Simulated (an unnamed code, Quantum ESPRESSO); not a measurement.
# Work function of Ca(111), 5 layers, one monolayer of S on hcp sites, part 2 of 6

Wanted: work functions and the surface dipole of Ca(111), 5 layers, one monolayer of S on hcp sites at several levels, with their cost.

Quantum ESPRESSO 7.5; plane-wave DFT, PBE, GBRV ultrasoft pseudopotentials; geometry and cross-check by the unnamed code with PAW datasets.

So far. Step 2 (Relaxation with the unnamed code): The relaxation lowers the energy by 104 meV an atom. Held were the atoms numbered 1, 2 and 3; the forces quoted are those on the free ones.

## Step 3: Self-consistent run

A dipole correction (tefield, dipfield, eamp = 0) lets each face keep its own vacuum level; its ramp sits in the vacuum at emaxpos, and symmetry is switched off.

Level of this step: plane-wave DFT, PBE, GBRV ultrasoft pseudopotentials (Quantum ESPRESSO 7.5).

Input file scf.in:

```
&control
  prefix = 'scf'
  outdir = './out'
  pseudo_dir = './pseudo'
  calculation = 'scf'
  tprnfor = .true.
  tefield = .true.
  dipfield = .true.
/
&system
  ibrav = 0
  nat = 6
  ntyp = 2
  ecutwfc = 40
  ecutrho = 200
  occupations = 'smearing'
  smearing = 'mv'
  degauss = 0.02
  edir = 3
  emaxpos = 0.97
  eopreg = 0.04
  eamp = 0.0
/
&electrons
  conv_thr = 1e-07
  mixing_beta = 0.4
  electron_maxstep = 120
  mixing_mode = 'local-TF'
/
ATOMIC_SPECIES
  Ca  40.0780  ca_pbe_v1.uspp.F.UPF
  S   32.0600  s_pbe_v1.4.uspp.F.UPF
CELL_PARAMETERS angstrom
  3.94565583902055 0.00000000000000 0.00000000000000
  1.97282791951028 3.41703819118220 0.00000000000000
  0.00000000000000 0.00000000000000 31.88645800830000
ATOMIC_POSITIONS crystal
  Ca  0.666666666667 0.666666666667 0.260298588100
  Ca  -0.000000000000 -0.000000000000 0.361332528700
  Ca  0.333333333333 0.333333333333 0.462366469200
  Ca  0.666666666667 0.666666666667 0.561644376011
  Ca  -0.000000000000 -0.000000000000 0.663485531485
  S   0.666666666667 0.666666666667 0.695824432180
K_POINTS automatic
  6 6 1 0 0 0
```

Started as:

```sh
$ OMP_NUM_THREADS=1 mpirun -n 4 pw.x -nk 2 -in scf.in > scf.out
```

What it wrote:

```text
Program PWSCF v.7.5 starts
[citation notice left out]

     Parallel version (MPI & OpenMP), running on       4 processor cores
     Number of MPI processes:                 4
     Threads/MPI process:                     1

     MPI processes distributed on     1 nodes
[...]
Current dimensions of program PWSCF are:
     Max number of different atomic species (ntypx) = 10
     Max number of k-points (npk) =  40000
     Max angular momentum in pseudopotentials (lmaxx) =  4
     Presently no symmetry can be used with electric field

     K-points division:     npool     =       2
     R & G space division:  proc/nbgrp/npool/nimage =       2
     Subspace diagonalization in iterative solution of the eigenvalue problem:
     a serial algorithm will be used

     Parallelization info
     --------------------
     sticks:   dense  smooth     PW     G-vecs:    dense   smooth      PW
     Min         384     297     99                69276    49321    8532
     Max         385     298    100                69283    49352    8541
     Sum         769     595    199               138559    98673   17073

     Using Slab Decomposition

     bravais-lattice index     =            0
     lattice parameter (alat)  =       7.4562  a.u.
     unit-cell volume          =    2901.1616 (a.u.)^3
     number of atoms/cell      =            6
     number of atomic types    =            2
     number of electrons       =        56.00
     number of Kohn-Sham states=           34
     kinetic-energy cutoff     =      40.0000  Ry
     charge density cutoff     =     200.0000  Ry
     scf convergence threshold =      1.0E-07
     mixing beta               =       0.4000
     number of iterations used =            8  local-TF  mixing
     Exchange-correlation=  SLA  PW   PBX  PBC
                           (   1   4   3   4   0   0   0)

     celldm(1)=   7.456209  celldm(2)=   0.000000  celldm(3)=   0.000000
     celldm(4)=   0.000000  celldm(5)=   0.000000  celldm(6)=   0.000000

     crystal axes: (cart. coord. in units of alat)
               a(1) = (   1.000000   0.000000   0.000000 )
               a(2) = (   0.500000   0.866025   0.000000 )
               a(3) = (   0.000000   0.000000   8.081409 )

     reciprocal axes: (cart. coord. in units 2 pi/alat)
               b(1) = (  1.000000 -0.577350  0.000000 )
               b(2) = (  0.000000  1.154701  0.000000 )
               b(3) = (  0.000000  0.000000  0.123741 )

     PseudoPot. # 1 for Ca read from file:
     ./pseudo/ca_pbe_v1.uspp.F.UPF
     Pseudo is Ultrasoft + core correction, Zval = 10.0
     Generated by new atomic code, or converted to UPF format
     Using radial grid of  845 points,  6 beta functions with:
                l(1) =   0
                l(2) =   0
                l(3) =   1
                l(4) =   1
                l(5) =   2
                l(6) =   2
     Q(r) pseudized with  8 coefficients,  rinner =    1.500   1.500   1.500
                                                       1.500   1.500

     PseudoPot. # 2 for S  read from file:
     ./pseudo/s_pbe_v1.4.uspp.F.UPF
     Pseudo is Ultrasoft + core correction, Zval =  6.0
     Generated by new atomic code, or converted to UPF format
     Using radial grid of  907 points,  6 beta functions with:
                l(1) =   0
                l(2) =   0
                l(3) =   1
                l(4) =   1
                l(5) =   2
                l(6) =   2
     Q(r) pseudized with  8 coefficients,  rinner =    1.300   1.300   1.300
                                                       1.300   1.300

     atomic species   valence    mass     pseudopotential
     Ca               10.00    40.07800     Ca( 1.00)
     S                 6.00    32.06000     S ( 1.00)

     No symmetry found

   Cartesian axes

     site n.     atom                  positions (alat units)
         1        Ca     tau(   1) = (   1.0000000   0.5773503   2.1035793  )
         2        Ca     tau(   2) = (   0.0000000   0.0000000   2.9200759  )
         3        Ca     tau(   3) = (   0.5000000   0.2886751   3.7365725  )
         4        Ca     tau(   4) = (   1.0000000   0.5773503   4.5388778  )
         5        Ca     tau(   5) = (   0.0000000   0.0000000   5.3618978  )
         6        S      tau(   6) = (   1.0000000   0.5773503   5.6232417  )

     number of k points=    20  Marzari-Vanderbilt smearing, width (Ry)=  0.0200
                       cart. coord. in units 2pi/alat
        k(    1) = (   0.0000000   0.0000000   0.0000000), wk =   0.0555556
        k(    2) = (   0.0000000   0.1924501   0.0000000), wk =   0.1111111
        k(    3) = (   0.0000000   0.3849002   0.0000000), wk =   0.1111111
        k(    4) = (   0.0000000  -0.5773503   0.0000000), wk =   0.0555556
        k(    5) = (   0.1666667  -0.0962250   0.0000000), wk =   0.1111111
        k(    6) = (   0.1666667   0.0962250   0.0000000), wk =   0.1111111
        k(    7) = (   0.1666667   0.2886751   0.0000000), wk =   0.1111111
        k(    8) = (   0.1666667  -0.6735753   0.0000000), wk =   0.1111111
        k(    9) = (   0.1666667  -0.4811252   0.0000000), wk =   0.1111111
        k(   10) = (   0.1666667  -0.2886751   0.0000000), wk =   0.1111111
[...]
k(   20) = (  -0.5000000  -0.2886751   0.0000000), wk =   0.0555556

     Dense  grid:   138559 G-vectors     FFT dimensions: (  36,  36, 288)

     Smooth grid:    98673 G-vectors     FFT dimensions: (  30,  30, 243)

     Initial potential from superposition of free atoms

     starting charge      55.9727, renormalised to      56.0000

     negative rho (up, down):  3.495E-05 0.000E+00

     Adding external electric field

     Computed dipole along edir(3) :
        Dipole               -0.0408 Ry au,         -0.1037 Debye
        Dipole field         -0.0002 Ry au,

        Potential amp.        0.0204 Ry
        Total length         57.8464 bohr

     Starting wfcs are   54 randomized atomic wfcs

     Self-consistent Calculation

     iteration #  1     ecut=    40.00 Ry     beta= 0.40
     Davidson diagonalization with overlap
     ethr =  1.00E-02,  avg # of iterations =  3.4

     negative rho (up, down):  2.287E-08 0.000E+00

     Adding external electric field

     Computed dipole along edir(3) :
        Dipole               -0.0702 Ry au,         -0.1784 Debye
[...]
estimated scf accuracy    <       0.00972533 Ry

     iteration # 14     ecut=    40.00 Ry     beta= 0.40
[...]
negative rho (up, down):  4.010E-03 0.000E+00

[...]
Dipole               -0.4884 Ry au,         -1.2413 Debye
[...]
total energy              =    -398.83823568 Ry
     estimated scf accuracy    <       0.01527090 Ry

[...]
iteration # 32     ecut=    40.00 Ry     beta= 0.40
[...]
negative rho (up, down):  1.819E-06 0.000E+00

[...]
Dipole               -0.5700 Ry au,         -1.4487 Debye
[...]
total energy              =    -398.83703532 Ry
     estimated scf accuracy    <       0.00001688 Ry

     iteration # 33     ecut=    40.00 Ry     beta= 0.40
[...]
negative rho (up, down):  5.157E-06 0.000E+00

[...]
Dipole               -0.5695 Ry au,         -1.4474 Debye
[...]
total energy              =    -398.83703679 Ry
     estimated scf accuracy    <       0.00016340 Ry

     iteration # 34     ecut=    40.00 Ry     beta= 0.40
[...]
negative rho (up, down):  4.095E-05 0.000E+00

[...]
Dipole               -0.5663 Ry au,         -1.4394 Debye
[...]
total energy              =    -398.83703644 Ry
     estimated scf accuracy    <       0.00010190 Ry

     iteration # 35     ecut=    40.00 Ry     beta= 0.40
[...]
negative rho (up, down):  1.131E-04 0.000E+00

[...]
Dipole               -0.5658 Ry au,         -1.4380 Debye
[...]
total energy              =    -398.83703670 Ry
     estimated scf accuracy    <       0.00000612 Ry

     iteration # 36     ecut=    40.00 Ry     beta= 0.40
[...]
negative rho (up, down):  5.333E-05 0.000E+00

[...]
Dipole               -0.5659 Ry au,         -1.4384 Debye
[...]
total energy              =    -398.83703681 Ry
     estimated scf accuracy    <       0.00000273 Ry

     iteration # 37     ecut=    40.00 Ry     beta= 0.40
[...]
negative rho (up, down):  5.406E-05 0.000E+00

[...]
Dipole               -0.5654 Ry au,         -1.4372 Debye
[...]
total energy              =    -398.83703685 Ry
     estimated scf accuracy    <       0.00000068 Ry

     iteration # 38     ecut=    40.00 Ry     beta= 0.40
[...]
negative rho (up, down):  4.763E-05 0.000E+00

[...]
Dipole               -0.5656 Ry au,         -1.4377 Debye
[...]
total energy              =    -398.83703689 Ry
     estimated scf accuracy    <       0.00000110 Ry

     iteration # 39     ecut=    40.00 Ry     beta= 0.40
[...]
negative rho (up, down):  4.921E-05 0.000E+00

[...]
Dipole               -0.5668 Ry au,         -1.4406 Debye
[...]
End of self-consistent calculation

          k = 0.0000 0.0000 0.0000 ( 12415 PWs)   bands (ev):

   -42.3652 -42.1350 -41.9677 -41.9478 -38.6232 -23.3969 -23.2619 -23.2619
   -23.1495 -23.0521 -23.0521 -22.9763 -22.9121 -22.8976 -22.8976 -22.8781
   -22.8781 -19.8556 -19.6448 -19.6448 -10.2396  -3.7155  -3.2663  -2.5054
    -1.6729  -1.1175  -0.2181  -0.2181   0.1090   0.6665   1.1871   1.7302
     2.2268   2.2317

          k = 0.0000 0.1925 0.0000 ( 12467 PWs)   bands (ev):

   -42.3632 -42.1331 -41.9656 -41.9460 -38.6202 -23.3935 -23.2853 -23.2675
   -23.1455 -23.0764 -23.0578 -22.9714 -22.9254 -22.9087 -22.9037 -22.8999
   -22.8834 -19.8486 -19.6943 -19.6544 -10.1274  -3.3142  -2.8793  -2.1469
    -1.3854  -0.8528  -0.5774  -0.1622   0.2140   0.7996   1.2442   1.6517
     1.7874   1.8791

          k = 0.0000 0.3849 0.0000 ( 12413 PWs)   bands (ev):

   -42.3594 -42.1291 -41.9615 -41.9423 -38.6140 -23.3869 -23.3316 -23.2787
   -23.1377 -23.1239 -23.0693 -22.9734 -22.9647 -22.9369 -22.9157 -22.9124
   -22.8939 -19.8376 -19.7876 -19.6736  -9.9069  -2.2109  -1.8483  -1.3775
    -1.0094  -0.6513  -0.1128  -0.0681   0.3906   0.7496   0.8942   0.9489
     1.1169   1.2512

          k = 0.0000-0.5774 0.0000 ( 12320 PWs)   bands (ev):

   -42.3575 -42.1272 -41.9595 -41.9405 -38.6110 -23.3836 -23.3545 -23.2843
   -23.1475 -23.1339 -23.0750 -22.9946 -22.9783 -22.9389 -22.9217 -22.9161
   -22.8992 -19.8502 -19.8149 -19.6831  -9.7987  -1.4705  -0.8467  -0.7413
    -0.5722  -0.4011  -0.2888  -0.0307   0.1196   0.3922   0.5670   0.6855
     0.8189   1.1573

          k = 0.1667-0.0962 0.0000 ( 12467 PWs)   bands (ev):

   -42.3632 -42.1331 -41.9656 -41.9460 -38.6202 -23.3935 -23.2853 -23.2675
   -23.1455 -23.0764 -23.0578 -22.9714 -22.9254 -22.9087 -22.9037 -22.8999
   -22.8834 -19.8486 -19.6943 -19.6544 -10.1274  -3.3142  -2.8793  -2.1469
    -1.3854  -0.8528  -0.5774  -0.1622   0.2140   0.7996   1.2442   1.6517
     1.7875   1.8791

          k = 0.1667 0.0962 0.0000 ( 12467 PWs)   bands (ev):

   -42.3632 -42.1331 -41.9656 -41.9460 -38.6202 -23.3935 -23.2853 -23.2675
   -23.1455 -23.0764 -23.0578 -22.9714 -22.9254 -22.9087 -22.9037 -22.8999
   -22.8834 -19.8486 -19.6943 -19.6544 -10.1274  -3.3142  -2.8793  -2.1469
    -1.3854  -0.8528  -0.5774  -0.1622   0.2140   0.7996   1.2442   1.6517
     1.7874   1.8790

[...]
the Fermi energy is     0.1640 ev

!    total energy              =    -398.83703689 Ry
     estimated scf accuracy    <       0.00000003 Ry
     smearing contrib. (-TS)   =       0.00263462 Ry
     internal energy E=F+TS    =    -398.83967151 Ry

     The total energy is F=E-TS. E is the sum of the following terms:
     one-electron contribution =   -2016.11345175 Ry
     hartree contribution      =    1003.95294145 Ry
     xc contribution           =     -67.54803451 Ry
     ewald contribution        =     680.86748194 Ry
     electric field correction =       0.00139137 Ry

     convergence has been achieved in  39 iterations

     negative rho (up, down):  4.921E-05 0.000E+00

     Forces acting on atoms (cartesian axes, Ry/au):

     atom    1 type  1   force =    -0.00000582    0.00000211    0.00299616
     atom    2 type  1   force =     0.00000019   -0.00000093   -0.00090533
     atom    3 type  1   force =     0.00000277   -0.00000062   -0.00160089
     atom    4 type  1   force =     0.00000091    0.00000044    0.00145383
     atom    5 type  1   force =     0.00000166   -0.00000064    0.00501452
     atom    6 type  2   force =     0.00000029   -0.00000036   -0.00695829

     Total force =     0.009383     Total SCF correction =     0.000664

[...]
=------------------------------------------------------------------------------=
   JOB DONE.
=------------------------------------------------------------------------------=
[key lines of the parts left out:]
Dipole field         -0.0025 Ry au,
```

Numbers from this step:

| Property | Result |
| --- | --- |
| free energy | -5426.4543 eV |
| Fermi energy | 0.164 eV |
| dipole along the normal | -0.2999 e·Å |

The run needed 39 iterations to bring the estimated error under 1e-07 Ry; the largest force on any atom, held or free, is 0.18 eV/Å.

## Step 4: Potential by pp.x

plot_num = 11 writes the bare and Hartree potential. It leaves out exchange and correlation, which fade slowly, so it flattens close to the surface.

Input file pot.in:

```
&inputpp
  prefix = 'scf'
  outdir = './out'
  filplot = 'pot.dat'
  plot_num = 11
/
```

Started as:

```sh
$ OMP_NUM_THREADS=1 mpirun -n 4 pp.x -in pot.in > pot.out
```

What it wrote:

```text
[banner, memory and clock lines left out]
Program POST-PROC v.7.5 starts

          URL

     ./out/scf.save/

     IMPORTANT: XC functional enforced from input :
     Exchange-correlation= PBE
                           (   1   4   3   4   0   0   0)
     Any further DFT definition will be discarded
     Please, verify this is what you really want

     negative rho (up, down):  4.921E-05 0.000E+00

     Adding external electric field

     Computed dipole along edir(3) :
        Dipole               -0.5668 Ry au,         -1.4406 Debye
        Dipole field         -0.0025 Ry au,

        Potential amp.        0.2840 Ry
        Total length         57.8464 bohr

     Calling punch_plot, plot_num =  11

     Adding external electric field

     Computed dipole along edir(3) :
        Dipole               -0.5668 Ry au,         -1.4406 Debye
        Dipole field         -0.0025 Ry au,

        Potential amp.        0.2840 Ry
        Total length         57.8464 bohr

     Writing data to file  pot.dat
     Message from routine chdens:
     namelist plot not found or invalid, exiting
```

This step gave:

```
work function of the upper face                                       : 6.990 eV
slope of the potential above                                          : 7.14e-6 eV/Å
upper vacuum line continued to the top atoms, over the Fermi level    : 6.990 eV
work function of the lower face                                       : 2.964 eV
slope of the potential below                                          : -0.001778 eV/Å
lower vacuum line continued to the bottom atoms, over the Fermi level : 2.953 eV
```

The potential energy, planar mean oscillates, so the rows of the table below give means over windows of 3.27 Å about each position, cut where the curve ends. Its maxima inside the range that stand out by 2 % of the span (Å: eV): 10.0: 1.60, 13.2: 1.67, 16.4: 1.49, 19.7: 1.41, 30.8: 6.99. Its minima: 8.3: -11.6, 11.5: -11.4, 14.7: -11.4, 17.9: -11.4, 21.1: -8.98.

Electrostatic potential energy of an electron, with the sawtooth; zero at the Fermi level. The potential energy, planar mean by z; means over each step:

```
z (Å)  potential energy, planar mean (eV)
 1.64                                3.01
 4.91                                2.78
 8.18                               -3.43
11.45                               -3.20
14.72                               -3.21
17.99                               -3.37
21.26                               -4.00
24.53                                6.60
27.80                                6.99
31.07                                6.51
```

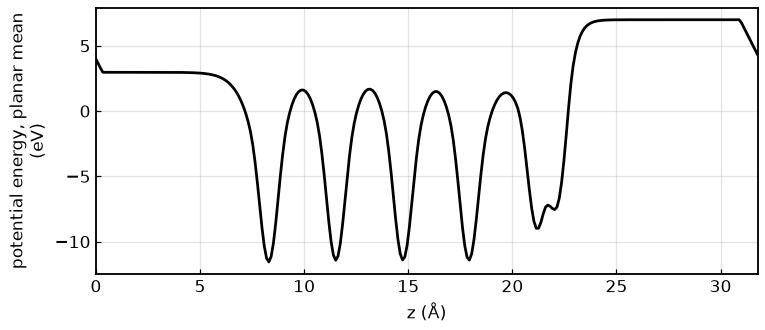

Potential energy, planar mean, plotted against z.

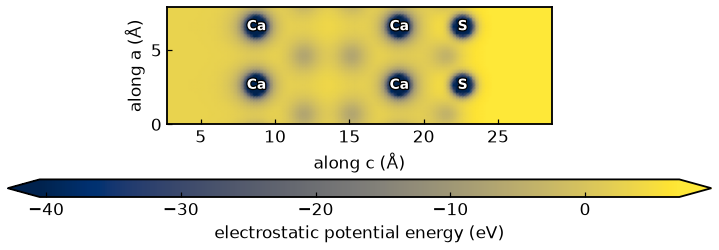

Electrostatic potential energy in the ca plane at fractional y = 0.667, with atoms of Ca and S within 0.2 Å of it. With pseudopotentials it is smooth inside the atoms' cores, unlike the true potential. The far vacuum is left out of the map.

The vacuum is flat to 1.8 meV/Å, so its level is well defined. Inside the slab the curve depends on the local part of the pseudopotentials; only the vacuum level has a meaning of its own.

## Step 5: Macroscopic average

A running mean over one period damps the atomic wiggles and leaves the mean of this pseudopotential's potential.

Input file avg.in:

```
1
pot.dat
1.0
396
3
6.0879690881
```

Started as:

```sh
$ OMP_NUM_THREADS=1 average.x < avg.in > avg.out
```

What it wrote:

```text
[banner, memory and clock lines left out]
Program AVERAGE v.7.5 starts

          URL

     Reading header from file  pot.dat
     Reading data from file  pot.dat
     Output written to file avg.dat

[...]
```

Read from the output:

```
average.x's running mean inside the slab, on the run's own zero                  : -3.095 eV
mean potential by an exact Fourier window inside the slab, on the run's own zero : -3.095 eV
```

The potential energy (planar mean) oscillates, so the rows of the table below give means over windows of 3.3 Å about each position, cut where the curve ends. Its maxima inside the range that stand out by 2 % of the span (Å: eV): 9.9: 1.62, 13.1: 1.68, 16.3: 1.50, 19.7: 1.40, 30.8: 7.00. Its minima: 8.3: -11.6, 11.5: -11.4, 14.7: -11.4, 17.9: -11.4, 21.2: -9.03.

Electrostatic potential energy of an electron, with the sawtooth; zero at the Fermi level; window 3.2216 Å. Potential energy against z; means over each step:

```csv
z (Å),planar mean (eV),running mean (eV)
1.65,3.01,3.31
4.95,2.76,2.39
8.25,-3.39,-2.99
11.55,-3.16,-3.27
14.85,-3.17,-3.33
18.15,-3.33,-3.27
21.45,-3.78,-2.65
24.75,6.79,5.84
28.05,6.99,6.99
31.35,6.41,5.94
```

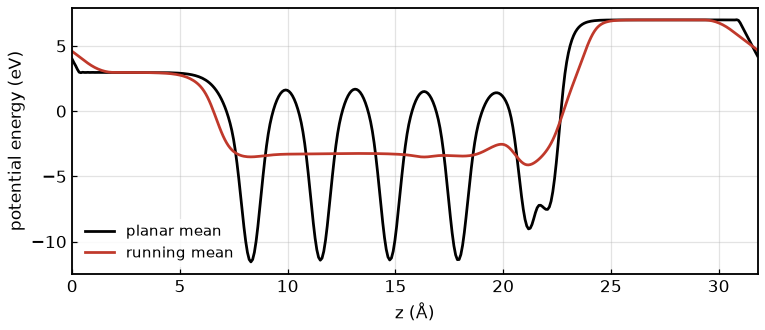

Potential energy, plotted against z.

Where the running mean is not flat inside, average.x's window, rounded to the grid, doesn't match the spacings there.

[end of part 2 of 6]

[Logs are printed without paths, hosts, clocks, repeated set-up lines and the standing remarks that a program may print on its own settings, such as how far it seeks lower states.]

[Hosts, paths, dates, database ids (printed as entryN), source tags and the programs' standing remarks are cut or masked in the printed files.]

[Maps of the electrostatic potential energy from the unnamed code leave out the sawtooth potential of an applied field or a dipole correction, so their vacuum need not be flat; planar profiles and work functions include it.]
